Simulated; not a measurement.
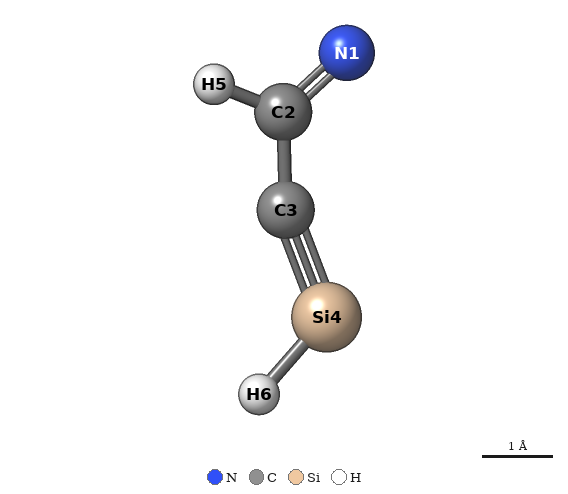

The view is orthographic, and the bar gives the scale. State: neutral, doublet. The geometry was computed by an optimisation with PBE0-D4/def2-TZVP. No frequency run is at hand to confirm it as a minimum.

Write Cartesian coordinates in Å in the frame of the picture: x to the right, y up, z towards the viewer, origin at the mean of the atomic positions.

```xyz
6
C2H2NSi
N    0.87   2.04  -0.14
C   -0.04   1.19   0.07
C    0.00  -0.21  -0.01
Si   0.58  -1.75  -0.24
H   -1.03   1.59   0.35
H   -0.39  -2.86  -0.03
```

The PBE0-D4/def2-TZVP relaxation behind this (6 atoms in its input) needed 1.7 min of wall time on 2 threads of Arm Neoverse V2. The host was shared, so the time is rough. The program was a development build.
